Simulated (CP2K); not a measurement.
# GeH3O2 (SMILES [OH][GeH][OH]): GFN2-xTB

Aim: the vertical electron affinity of GeH3O2 at GFN2-xTB, from 2 runs. 

The calculation is run with CP2K 2026.2.

## 1. The system as given

GeH3O2 has 6 atoms, charge 0, and is taken as a doublet. SMILES: `[OH][GeH][OH]`. Geometry: a GFN2-xTB relaxation, a rough one for these elements and not checked as a minimum. This is one conformer, not always the lowest.

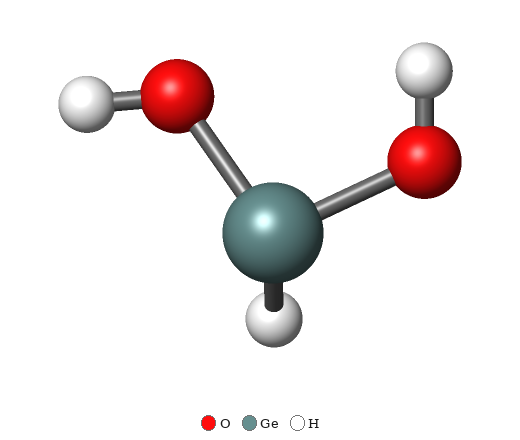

The structure, seen from a chosen angle (oxygen red, germanium teal, hydrogen white).

## 2. Energy and gradient at GFN2-xTB

molecule.xyz reads:

```xyz
6

O     -1.002540    -0.727290    -0.273760
Ge     0.486480     0.223970    -0.628220
O      1.247560     0.135530     0.962580
H     -1.638070    -0.874060    -0.968760
H     -0.009510     1.803080    -0.617770
H      0.916070    -0.561240     1.525930
```

run.inp reads:

```
&global
    project_name run
    run_type ENERGY_FORCE
    print_level MEDIUM
&end

&force_eval
    method QUICKSTEP
    &dft
        charge 0
        multiplicity 2
        uks T
        ! Quickstep
        &qs
            method XTB
            eps_default 1.0E-10
            &xtb
                gfn_type TBLITE
                &tblite
                    method GFN2
                &end
                check_atomic_charges F
            &end
        &end
        ! no periodic images
        &poisson
            periodic NONE
            poisson_solver ANALYTIC
        &end
        ! SCF settings
        &scf
            scf_guess ATOMIC
            eps_scf 1.0E-07
            max_scf 150
            added_mos 2
            &diagonalization
                algorithm STANDARD
            &end
            &mixing
                method DIRECT_P_MIXING
                alpha 0.4
            &end
        &end
        &print
            &moments
                periodic F
                reference COM
                max_moment 1
            &end
            &mo ON
                energies T
                occupation_numbers T
                ndigits 6
                &each
                    qs_scf 0
                &end
                add_last NUMERIC
            &end
            &hirshfeld OFF
            &end
        &end
    &end
    &subsys
        &cell
            abc [angstrom] 12.9 12.7 12.5
            periodic NONE
        &end
        &topology
            coord_file_name molecule.xyz
            coord_file_format XYZ
            &center_coordinates
            &end
        &end
    &end
    &print
        &forces ON
        &end
    &end
&end
```

Command:

```console
OMP_NUM_THREADS=1 cp2k.psmp run.inp > run.out
```

The log of the run:

```text
CP2K| version string:                                       CP2K version 2026.2
[...]
 GLOBAL| Method name                                                        CP2K
[...]
 GLOBAL| Run type                                                   ENERGY_FORCE
[...]
                             - Atoms:                                          6
[...]
                             - Spherical basis functions:                     20
[...]
 Number of electrons:                                                         10
[...]
  *** SCF run converged in    20 steps ***
[...]
  Fermi energy:                                                -0.35443685597823
[...]
 TB_DIPOLE| Moment [Debye]         -0.64037090      -0.17425805      -1.67215210
 TB_DIPOLE| Derivative [a.u.]       0.00000000       0.00000000       0.00000000
[...]
 ENERGY| Total FORCE_EVAL ( QS ) energy [hartree]            -11.611450892713256
 FORCES| Atomic forces [hartree/bohr]
 FORCES|   Atom     x               y               z               |f|
 FORCES|      1 -3.46641361E-04  1.75306989E-04  6.51257861E-04   7.58307046E-04
 FORCES|      2  2.79932905E-03 -4.83954107E-03 -1.82487785E-03   5.88112064E-03
 FORCES|      3 -6.04539483E-04 -1.36659845E-04 -1.59821993E-04   6.40067941E-04
 FORCES|      4  7.81169686E-05 -7.90551713E-05  4.15355851E-05   1.18647317E-04
 FORCES|      5 -1.82640152E-03  4.76190881E-03  7.78704536E-04   5.15925370E-03
 FORCES|      6 -9.98636524E-05  1.18040288E-04  5.13201857E-04   5.35987318E-04
 FORCES| Sum     6.61363325E-17  9.39190132E-18  4.21754645E-17
 FORCES| Total atomic force                                       7.89999500E-17
[...]
```

It took 0.49 s on 1 thread of Arm Neoverse N1, shared host; peak memory 0.14 GiB.

## 3. The singlet anion

molecule.xyz is that of step 2.

qs.inp reads:

```
&GLOBAL
    PROJECT_NAME qs
    RUN_TYPE ENERGY_FORCE
    PRINT_LEVEL MEDIUM
&END
&FORCE_EVAL
    METHOD QS
    &DFT
        CHARGE -1
        MULTIPLICITY 1
        &QS
            METHOD XTB
            EPS_DEFAULT 1.0E-10
            &XTB
                GFN_TYPE TBLITE
                &TBLITE
                    METHOD GFN2
                &END
                CHECK_ATOMIC_CHARGES F
            &END
        &END
        &POISSON
            PERIODIC NONE
            POISSON_SOLVER ANALYTIC
        &END
        &SCF
            SCF_GUESS ATOMIC
            EPS_SCF 1.0E-07
            MAX_SCF 150
            ADDED_MOS 8
            &DIAGONALIZATION
                ALGORITHM STANDARD
            &END
            &MIXING
                METHOD DIRECT_P_MIXING
                ALPHA 0.4
            &END
            &SMEAR ON
                METHOD FERMI_DIRAC
                ELECTRONIC_TEMPERATURE [K] 300
            &END
        &END
        &PRINT
            &MOMENTS
                PERIODIC F
                REFERENCE COM
                MAX_MOMENT 1
            &END
            &MO ON
                ENERGIES T
                OCCUPATION_NUMBERS T
                NDIGITS 6
                &EACH
                    QS_SCF 0
                &END
                ADD_LAST NUMERIC
            &END
            &HIRSHFELD OFF
            &END
        &END
    &END
    &SUBSYS
        &CELL
            ABC [angstrom] 12.9 12.7 12.5
            PERIODIC NONE
        &END
        &TOPOLOGY
            COORD_FILE_NAME molecule.xyz
            COORD_FILE_FORMAT XYZ
            &CENTER_COORDINATES
            &END
        &END
    &END
    &PRINT
        &FORCES ON
        &END
    &END
&END
```

Command:

```console
OMP_NUM_THREADS=1 cp2k.psmp -i qs.inp -o qs.out
```

The log of the run:

```text
CP2K| version string:                                       CP2K version 2026.2
[...]
 GLOBAL| Method name                                                        CP2K
[...]
 GLOBAL| Run type                                                   ENERGY_FORCE
[...]
                             - Atoms:                                          6
[...]
                             - Spherical basis functions:                     20
[...]
 Number of electrons:                                                         20
[...]
  *** SCF run converged in    13 steps ***
[...]
  Fermi energy:                                                 0.12668091546813
[...]
 TB_DIPOLE| Moment [Debye]          0.94605122      -2.44746214      -2.31437461
 TB_DIPOLE| Derivative [a.u.]       0.00000000       0.00000000       0.00000000
[...]
 ENERGY| Total FORCE_EVAL ( QS ) energy [hartree]            -11.827553743262584
 FORCES| Atomic forces [hartree/bohr]
 FORCES|   Atom     x               y               z               |f|
 FORCES|      1 -3.47580822E-02 -1.71588237E-02  1.79185185E-02   4.27038969E-02
 FORCES|      2  4.03679187E-02 -1.72827744E-02 -6.30738637E-02   7.68542480E-02
 FORCES|      3  1.02897298E-02 -2.32262424E-03  3.87671191E-02   4.01766431E-02
 FORCES|      4  3.59129899E-03  3.56385141E-03 -2.87762534E-04   5.06766934E-03
 FORCES|      5 -1.72061333E-02  2.98611494E-02  9.26882459E-03   3.56882386E-02
 FORCES|      6 -2.28473210E-03  3.33922157E-03 -2.59283592E-03   4.80553842E-03
 FORCES| Sum     1.08420217E-17 -4.55364912E-17  1.51788304E-17
 FORCES| Total atomic force                                       4.92089256E-17
[...]
```

Run time: 0.45 s. Hardware: 1 thread of Arm Neoverse N1, shared host; peak memory 0.14 GiB.

## 4. Results

Level: GFN2-xTB.

```
                                                 quantity         value
                             doublet GeH3O2: total energy  -11.61145 Eh
doublet GeH3O2: dipole moment (from atomic charges alone)        1.80 D
       doublet GeH3O2: HOMO energy (highest over α and β)      -9.96 eV
        doublet GeH3O2: LUMO energy (lowest over α and β)      -9.33 eV
                 doublet GeH3O2: largest force on an atom    0.302 eV/Å
                              singlet anion: total energy  -11.82755 Eh
                               singlet anion: HOMO energy      -2.47 eV
                               singlet anion: LUMO energy       4.34 eV
                             singlet anion: HOMO–LUMO gap       6.81 eV
                  singlet anion: largest force on an atom    3.952 eV/Å
        vertical electron affinity (to the singlet anion)      5.880 eV
```

**Reading.** At fixed nuclei the extra electron is bound by 5.88 eV (567 kJ/mol). The largest force (doublet GeH3O2) is 0.30 eV/Å: the shape isn't a stationary point for this species at this level. A minimal valence basis can't be trusted even for the sign of an electron affinity. No empirical shift is applied, and without it xTB methods put this difference several eV too high. The dipole (doublet GeH3O2) comes from point charges on the atoms alone, without atomic dipoles, so it is partial.
